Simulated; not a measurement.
CH₅N···GeH₃ (doublet)

Input

```
crystal:
  periodic: [false, false, false]
  atoms:
    - { symbol: H, position_ang: [-0.1667, -0.5387, -0.28] }
    - { symbol: C, position_ang: [0.1466, 0.1893, -1.4228] }
    - { symbol: "N", position_ang: [-0.0624, 1.5714, -1.2602] }
    - { symbol: Ge, position_ang: [-0.1849, -1.1912, 1.6039] }
    - { symbol: H, position_ang: [-0.4947, -0.2243, -2.1942] }
    - { symbol: H, position_ang: [1.1913, -0.0394, -1.5969] }
    - { symbol: H, position_ang: [-1.0296, 1.813, -1.0839] }
    - { symbol: H, position_ang: [0.539, 1.9866, -0.5601] }
    - { symbol: H, position_ang: [-0.3667, 0.1097, 2.3979] }
    - { symbol: H, position_ang: [1.2956, -1.4653, 1.8711] }
    - { symbol: H, position_ang: [-0.8674, -2.2111, 2.5253] }
magnetization:
  spin_polarized: true
  initial_magnetization: 1
basis:
  gaussian: { orbitals: def2-SVP }
hamiltonian:
  xc: hf
relax:
  f_tol: 0.15
  max_steps: 25
  restrain:
    - { distance: [0, 3], at: 2.81, k: 30.0 }
    - { distance: [1, 0], at: 1.07, k: 30.0 }
output:
  orbitals: {}
```

Command:

```sh
dft run input.yaml --threads 2 --pin off --max-ram 3072MiB --backend cpu --events-out ev --progress --plain --runs-dir out
```

The fields are those of the relaxed geometry.

Theory: UHF/def2-SVP.

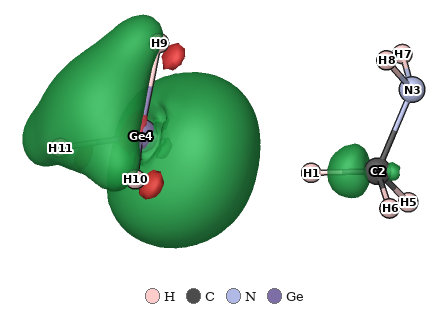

Figure 1. Isosurfaces of the spin density at +0.015 (green) and −0.015 e/Å³ (red), seen across its widest extent.

**Where is the unpaired spin?**

The unpaired spin (1 electron) lies mostly on Ge4 (about 0.8), in electrons by Hirshfeld's partition.

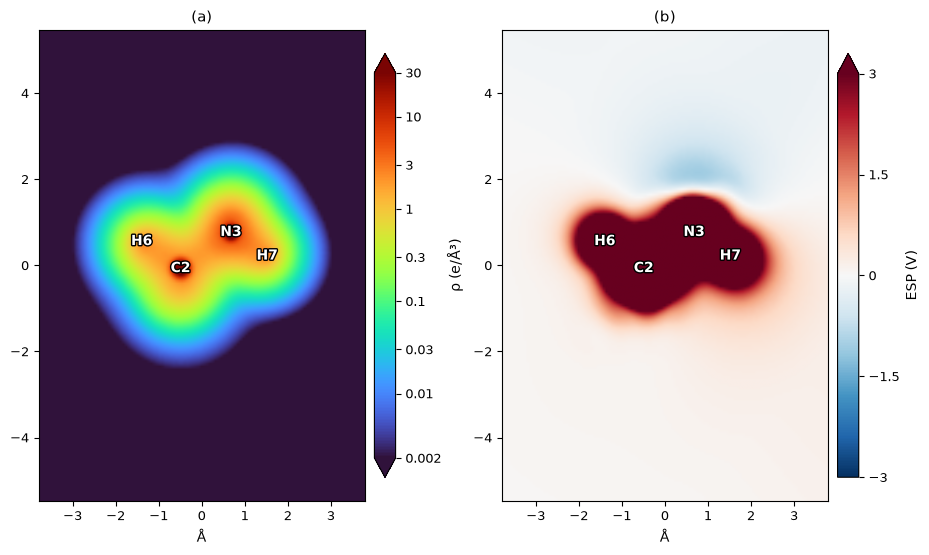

Figure 2. (a) electron density; (b) electrostatic potential on the plane of atoms C2, N3 and H7.

**Interpret the plot.**

- The plane passes through C, N and H nuclei.
- C–N (1.45 Å): the density is about 2 e/Å³ at the midpoint.
- N–H (1.01 Å): ρ at the midpoint is about 2.9 e/Å³.
- C–H (1.09 Å): ρ is about 2 e/Å³ halfway.
- Outside the dense part of the complex the potential is most negative (−1.1 V) near H8, which lies off the plane.

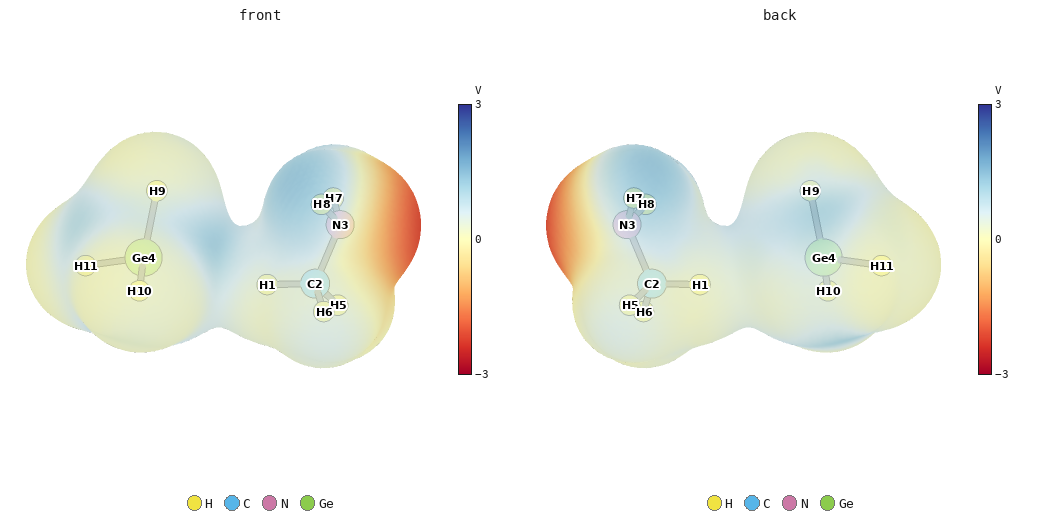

Figure 3. The molecular electrostatic potential painted on the density surface at 0.002 e/bohr³, seen from the front and from behind; red is negative and blue positive.

**Which sites attract a positive test charge, and which a negative one?**

A positive charge is drawn to the negative regions and a negative charge to the positive ones. The most negative region (about −2.1 V) lies over N3, the most positive (about +1.3 V) over H7 and H8. N3 is a likely acceptor of a hydrogen bond.

Time and hardware: the run behind this (11 atoms in its input) took 12 s (wall time) on 2 threads of Arm Neoverse V1, with a peak memory of 0.26 GiB. The host was shared, and the program was a development build.
